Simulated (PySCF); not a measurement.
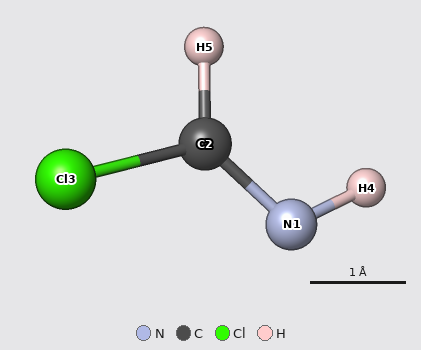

*The structure (ball-and-stick view, seen at a tilt; atoms are numbered from 1 in the order of the input).*

CH₂ClN: single-point calculation

System: CH₂ClN, SMILES N=CCl.
Method: RPA (TPSSh)/3-21G, RKS (PySCF 2.14.0).

The geometry comes from this level: PBE0-D4/def2-TZVP.

Input file (run.py)
```python
from pyscf import gto, dft
from pyscf.gw.rpa import RPA

molecule = gto.M(
    atom=[
    ('N', (-0.754800, -0.588400, -0.272200)),
    ('C', (0.240900, 0.066200, 0.096600)),
    ('Cl', (1.513100, -0.680300, 0.999000)),
    ('H', (-1.400600, 0.006400, -0.789200)),
    ('H', (0.451300, 1.122600, -0.075600)),
],
    max_memory=1860,
    basis='3-21g',
    verbose=3,
    spin=0,
)

ks = dft.RKS(molecule, xc='tpssh')
ks.grids.level = 4
ks.conv_tol = 1e-10
ks.kernel()
if not ks.converged:
    ks = ks.newton().run(ks.mo_coeff, ks.mo_occ)

rpa = RPA(ks, frozen=7)
rpa.kernel()
e_exx = ks.to_hf().energy_tot(ks.make_rdm1())
e_final = e_exx + rpa.e_corr
print('E = %.10f Eh' % e_final)
```

Hardware: 1 thread of Arm Neoverse V1, 24 GiB of memory available, shared host.

Launched with:
```bash
OMP_NUM_THREADS=1 python run.py
```

Output
```
converged SCF energy = -551.496791813849
E(RPA) = -550.301982298792  E_corr = -0.367704955091083  E_hf = -549.934277343701
E = -550.5595032435 Eh
```

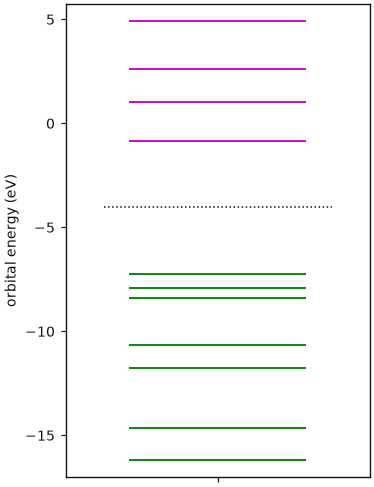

*Orbital energies near the frontier (SCF reference); the dotted line parts filled from empty levels, and levels within 0.02 eV of each other stand side by side.*

Highest filled −7.25 eV, lowest empty −0.83 eV, 6.42 eV apart.

Summary

```json
{"quantity": "outcome", "value": "converged"}
{"quantity": "total energy", "value": "−550.559503 hartree"}
{"quantity": "SCF energy", "value": "−551.496792 hartree"}
{"quantity": "correlation energy", "value": "−0.367705 hartree"}
{"quantity": "basis functions", "value": "35"}
{"quantity": "HOMO of the SCF reference", "value": "−7.25 eV"}
{"quantity": "LUMO of the SCF reference", "value": "−0.83 eV"}
{"quantity": "wall time", "value": "5.4 s"}
{"quantity": "peak memory", "value": "0.23 GiB"}
```
